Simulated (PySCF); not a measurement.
# C5H3MoNO5: geometry relaxation

C5H3MoNO5 (Mo(NH3)(CO)5), SMILES [NH3]->[Mo](<-[C-]#[O+])(<-[C-]#[O+])(<-[C-]#[O+])(<-[C-]#[O+])<-[C-]#[O+], computed with PBE0-D3(BJ)/def2-SVP geometry optimisation, gas phase (PySCF 2.14.0).

It belongs to a series of runs on one base structure; here: one ligand: CO to NH3.

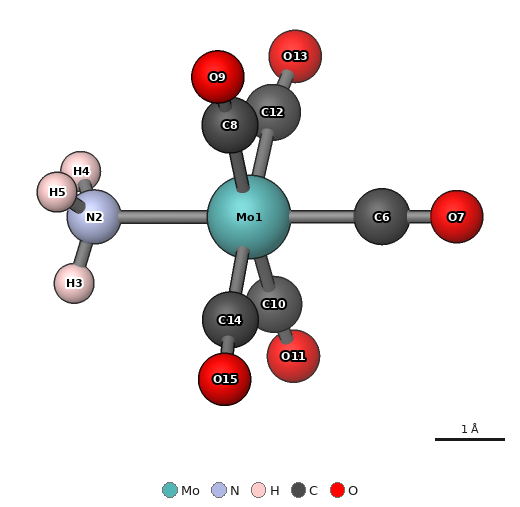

The input geometry (ball-and-stick view, seen at a tilt; atoms are numbered from 1 in the order of the input). Sticks mark near contacts. Bond lengths as drawn: C–Mo 1.89 to 2.05 Å, C–O 1.08 to 1.18 Å, H–N 1.02 to 1.04 Å and Mo–N 2.35 Å.

Summary:

```tsv
quantity	value
outcome	converged
total energy	−690.411761 hartree
dipole moment	6.32 D
point group	C1
hardware	1 CPU thread, shared host
wall time	4 min
peak memory	0.95 GiB
```

Notes:

The run takes a singlet; with an open-shell metal another spin state may lie lower.

Input file:
```
{"job": {"xc": "PBE0", "basis": "def2-SVP", "d3": "d3bj", "grid": 1, "maxiter": 30, "shake": 0.03, "kind": "geom"}, "charge": 0, "multiplicity": 1}
Mo     0.064930    -0.072110    -0.323490
N     -0.032260    -0.015270     2.023690
H     -0.788180    -0.647100     2.353070
H     -0.117120     0.930270     2.393170
H      0.873470    -0.321710     2.374480
C      0.000810     0.013530    -2.290200
O      0.046800    -0.012580    -3.422880
C      2.016660     0.015920    -0.361340
O      3.100400     0.009400    -0.368070
C     -1.970660    -0.000550    -0.330470
O     -3.124000    -0.003620    -0.425790
C      0.027460     1.973880    -0.338920
O     -0.069930     3.136880    -0.475450
C     -0.048500    -1.953770    -0.328040
O     -0.012660    -3.129290    -0.435760
```

The first line tells a small driver script what to run in PySCF; the rest is the geometry in Å.

Run as:
```bash
OMP_NUM_THREADS=1 python <driver script> task.json out
```

What the program printed:
```
step   0  E = -690.37654944  max force = 0.180807
step   1  E = -690.40859890  max force = 0.039468
step   2  E = -690.41121399  max force = 0.009010
step   3  E = -690.41156416  max force = 0.003301
step   4  E = -690.41170189  max force = 0.002228
step   5  E = -690.41174124  max force = 0.001061
step   6  E = -690.41175666  max force = 0.000749
step   7  E = -690.41176061  max force = 0.000340
optimisation converged
```

Trajectory as extended XYZ (Å, eV, eV/Å), 7 of the 8 frames kept, from step=0 to step=7:
```
15
Properties=species:S:1:pos:R:3:forces:R:3 step=0 energy=-18786.10279
Mo    0.0649   -0.0721   -0.3235   -3.1363   4.5447   1.3702
N    -0.0323   -0.0153    2.0237    0.2126  -0.4032  -0.1866
H    -0.7882   -0.6471    2.3531    0.7627   0.7450   0.0150
H    -0.1171    0.9303    2.3932   -0.5450  -0.1131   0.0067
H     0.8735   -0.3217    2.3745   -0.1650  -0.4370   0.1403
C     0.0008    0.0135   -2.2902    0.6900  -0.8490   1.5159
O     0.0468   -0.0126   -3.4229   -0.2439   0.2808  -1.9240
C     2.0167    0.0159   -0.3613   -7.0517  -0.8485   0.0463
O     3.1004    0.0094   -0.3681    9.2975   0.2798  -0.1290
C    -1.9707   -0.0006   -0.3305   -1.7621  -0.4592  -0.2771
O    -3.1240   -0.0036   -0.4258    1.3416   0.1883   0.1935
C     0.0275    1.9739   -0.3389   -0.1624   3.6553  -0.7913
O    -0.0699    3.1369   -0.4754    0.2726  -3.1275   0.5644
C    -0.0485   -1.9538   -0.3280    0.9811  -6.0434  -1.0992
O    -0.0127   -3.1293   -0.4358   -0.4917   2.5870   0.5549
15
Properties=species:S:1:pos:R:3:forces:R:3 step=1 energy=-18786.97490
Mo    0.0201   -0.0203   -0.3126   -0.3314   0.4991  -0.2028
N    -0.0160    0.0145    2.0318    0.5283   0.0350  -0.3901
H    -0.7436   -0.5947    2.3916   -0.0823   0.0262   0.1848
H    -0.1298    0.9519    2.4107   -0.2420  -0.0322   0.0327
H     0.8822   -0.3150    2.3832   -0.1040  -0.1415   0.0652
C     0.0123    0.0013   -2.3033    0.2069  -0.1426   0.7829
O     0.0339   -0.0044   -3.4502   -0.0879   0.0628  -0.4339
C     2.0959   -0.0728   -0.3508   -2.0295   0.1600   0.2039
O     3.2280   -0.1025   -0.3687    1.5029  -0.0625  -0.1225
C    -2.0430    0.0347   -0.3588    0.3664  -0.2162  -0.0506
O    -3.1850    0.0557   -0.4599    0.1004   0.0521   0.0474
C    -0.0600    2.0604   -0.3264    0.0785  -0.2184  -0.2411
O    -0.1763    3.1982   -0.4225    0.0827  -0.3284   0.1215
C     0.0129   -2.0640   -0.3718    0.0977  -0.8630  -0.0807
O     0.0358   -3.2190   -0.4482   -0.0867   1.1695   0.0832
15
Properties=species:S:1:pos:R:3:forces:R:3 step=2 energy=-18787.04606
Mo   -0.0043    0.0015   -0.3087    0.3528   0.0538  -0.0253
N     0.0012   -0.0278    2.0193    0.2031   0.0601  -0.1829
H    -0.7219   -0.6382    2.3875   -0.1099  -0.0401   0.1007
H    -0.1322    0.8956    2.4252   -0.0651   0.0104   0.0387
H     0.8938   -0.3761    2.3653   -0.0314  -0.0166   0.0514
C     0.0001    0.0174   -2.2792    0.0495  -0.1238  -0.0481
O     0.0051    0.0267   -3.4305   -0.0164   0.0256  -0.0235
C     2.0516    0.0128   -0.3201   -0.2173  -0.0648   0.0558
O     3.1964    0.0189   -0.3432    0.0555   0.0144  -0.0471
C    -2.0352   -0.0010   -0.3721    0.1099   0.0784   0.0081
O    -3.1755    0.0016   -0.4745   -0.2180  -0.0189   0.0071
C     0.0036    2.0430   -0.3984   -0.2587  -0.4633   0.1280
O    -0.0543    3.1778   -0.5153    0.1115   0.4533  -0.0485
C    -0.0277   -2.0421   -0.3313    0.0542   0.1609   0.0132
O    -0.0334   -3.1862   -0.3800   -0.0198  -0.1294  -0.0275
15
Properties=species:S:1:pos:R:3:forces:R:3 step=4 energy=-18787.05933
Mo    0.0057    0.0000   -0.3124   -0.0736   0.0013  -0.0158
N    -0.0047   -0.0134    2.0159   -0.0233  -0.0289  -0.0270
H    -0.7367   -0.6169    2.3904    0.0218   0.0226  -0.0155
H    -0.1547    0.9118    2.4148    0.0058   0.0044   0.0032
H     0.8777   -0.3580    2.3906    0.0021   0.0079   0.0230
C     0.0169   -0.0038   -2.2882   -0.0084   0.0021  -0.0255
O     0.0215   -0.0030   -3.4398    0.0045  -0.0070   0.0499
C     2.0459   -0.0056   -0.3394    0.0298   0.0372   0.0178
O     3.1911   -0.0080   -0.3906   -0.0123  -0.0082  -0.0129
C    -2.0370    0.0087   -0.3627   -0.0736  -0.0158  -0.0264
O    -3.1808    0.0140   -0.4466    0.0914   0.0032   0.0207
C    -0.0184    2.0412   -0.3743    0.0023   0.1038  -0.0120
O    -0.0539    3.1841   -0.4657    0.0241  -0.1146   0.0202
C    -0.0008   -2.0413   -0.3429    0.0170  -0.0077   0.0068
O    -0.0046   -3.1858   -0.4050   -0.0076  -0.0004  -0.0066
15
Properties=species:S:1:pos:R:3:forces:R:3 step=5 energy=-18787.06040
Mo    0.0040   -0.0030   -0.3131   -0.0469   0.0274  -0.0081
N    -0.0084   -0.0097    2.0133   -0.0058  -0.0123  -0.0010
H    -0.7414   -0.6108    2.3882    0.0030   0.0024  -0.0076
H    -0.1608    0.9168    2.4088    0.0052   0.0022  -0.0038
H     0.8720   -0.3515    2.3957    0.0007   0.0044   0.0093
C     0.0144   -0.0097   -2.2886   -0.0085   0.0061   0.0102
O     0.0195   -0.0124   -3.4399    0.0032  -0.0045   0.0053
C     2.0448    0.0086   -0.3430    0.0239  -0.0315   0.0058
O     3.1897    0.0141   -0.4005   -0.0220   0.0102  -0.0048
C    -2.0399   -0.0030   -0.3610    0.0032   0.0068  -0.0153
O    -3.1836   -0.0022   -0.4395    0.0318   0.0005   0.0102
C    -0.0035    2.0392   -0.3678   -0.0369   0.0308  -0.0186
O    -0.0216    3.1826   -0.4507    0.0232  -0.0545   0.0142
C    -0.0052   -2.0453   -0.3461    0.0305  -0.0252   0.0052
O    -0.0128   -3.1899   -0.4119   -0.0047   0.0373  -0.0010
15
Properties=species:S:1:pos:R:3:forces:R:3 step=6 energy=-18787.06082
Mo    0.0028   -0.0024   -0.3133   -0.0190  -0.0035   0.0042
N    -0.0104   -0.0089    2.0118    0.0050   0.0027   0.0147
H    -0.7441   -0.6092    2.3856   -0.0075  -0.0070  -0.0026
H    -0.1642    0.9180    2.4061    0.0035   0.0015  -0.0053
H     0.8686   -0.3495    2.3988   -0.0005   0.0026   0.0002
C     0.0124   -0.0103   -2.2878   -0.0044   0.0016   0.0057
O     0.0176   -0.0151   -3.4389    0.0011  -0.0016  -0.0145
C     2.0435    0.0069   -0.3451    0.0385  -0.0084  -0.0021
O     3.1883    0.0126   -0.4069   -0.0286   0.0031   0.0005
C    -2.0391   -0.0027   -0.3602    0.0296   0.0039  -0.0032
O    -3.1826   -0.0019   -0.4349   -0.0275   0.0000   0.0007
C    -0.0047    2.0381   -0.3676   -0.0080  -0.0199  -0.0021
O    -0.0149    3.1814   -0.4463    0.0075   0.0247   0.0019
C     0.0001   -2.0446   -0.3453    0.0071  -0.0068   0.0020
O    -0.0061   -3.1888   -0.4121    0.0032   0.0071  -0.0001
15
Properties=species:S:1:pos:R:3:forces:R:3 step=7 energy=-18787.06093
Mo    0.0020   -0.0025   -0.3137   -0.0050  -0.0034  -0.0019
N    -0.0122   -0.0079    2.0122    0.0020   0.0008   0.0115
H    -0.7469   -0.6080    2.3850   -0.0005  -0.0006  -0.0035
H    -0.1665    0.9196    2.4048    0.0000   0.0000  -0.0043
H     0.8661   -0.3477    2.4018   -0.0010  -0.0002  -0.0033
C     0.0104   -0.0114   -2.2886   -0.0017  -0.0001   0.0082
O     0.0156   -0.0177   -3.4398   -0.0007   0.0001  -0.0075
C     2.0433    0.0062   -0.3477    0.0139   0.0007  -0.0009
O     3.1877    0.0121   -0.4123   -0.0107   0.0001   0.0007
C    -2.0395   -0.0031   -0.3594    0.0152   0.0024   0.0011
O    -3.1833   -0.0022   -0.4317   -0.0175  -0.0001  -0.0017
C    -0.0040    2.0381   -0.3668    0.0027  -0.0095   0.0004
O    -0.0088    3.1817   -0.4424    0.0008   0.0116   0.0000
C     0.0035   -2.0446   -0.3451   -0.0036   0.0005   0.0000
O    -0.0002   -3.1888   -0.4124    0.0060  -0.0023   0.0012
```

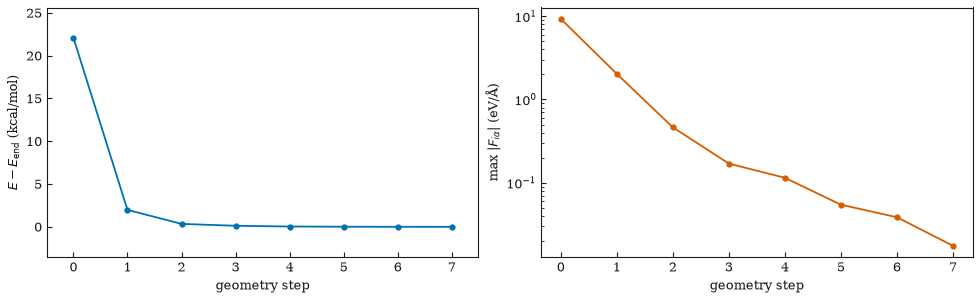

Progress of the relaxation, step by step (steps are counted from 0).

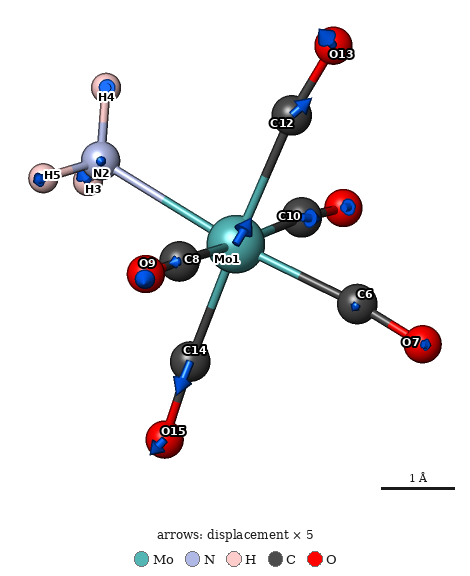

The starting structure with the displacements as blue arrows, magnified 5 times (ball-and-stick view, seen at a tilt). The two geometries are laid on each other by the best rigid fit. C14 moves most after the best rigid fit: 0.11 Å. Largest moves by element: C 0.11 Å, O 0.10 Å, Mo 0.09 Å, H 0.06 Å, N 0.02 Å. Among the contacts that change: Mo1–C14 1.885 → 2.042 Å, Mo1–C8 1.954 → 2.042 Å, C8–O9 1.084 → 1.146 Å, C12–O13 1.175 → 1.146 Å. Among the angles that change: H3–N2–H4 112.9° → 106.6°, C8–Mo1–C14 96.0° → 90.2°, Mo1–C6–O7 174.3° → 179.9°. The energy falls by 22.1 kcal/mol in 7 geometry steps. Largest force component: 9.3 eV/Å at the start, 0.018 eV/Å at the end. (Atoms are counted from 1 in the order of the input.)

Hardware used: one thread of Arm Neoverse V2. The machine was shared with other jobs.
